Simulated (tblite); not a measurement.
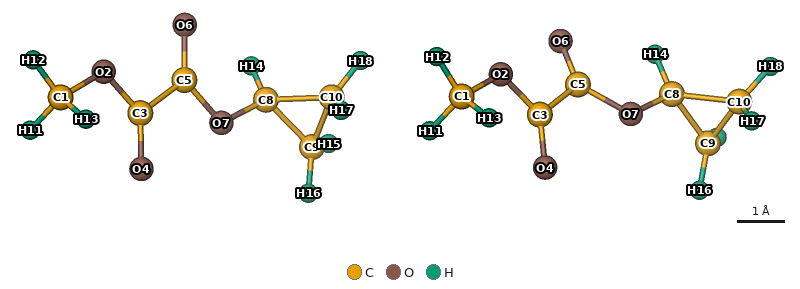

Two geometries of C$_{6}$H$_{8}$O$_{4}$, drawn at one scale. One is the start of a relaxation, the other its converged end. Style: ball-and-stick. Shown from a free direction.

Level of theory: GFN2-xTB geometry optimisation, gas phase in tblite. 

Which of the two is the end point?

The right one is the relaxed one. The energy falls by 3.82 kcal/mol in 107 geometry steps. The atom that moves furthest after the best rigid fit is O6 (0.88 Å). Largest moves by element: O 0.88 Å, H 0.48 Å, C 0.28 Å. Near-neighbour distances that change, for instance: C5–O7 1.357 → 1.320 Å, O7–C8 1.438 → 1.413 Å, C3–O4 1.226 → 1.201 Å, C3–C5 1.557 → 1.541 Å. Among the angles between lasting bonds that change: O7–C8–H14 118.7° → 112.7°, C9–C8–H14 116.3° → 120.7°, C10–C8–H14 117.8° → 120.8°. Groups turn about O7–C8 by about 45°, C3–C5 by about 25°. Cost: 0.56 s on 1 thread of Arm Neoverse V2, on a shared host.
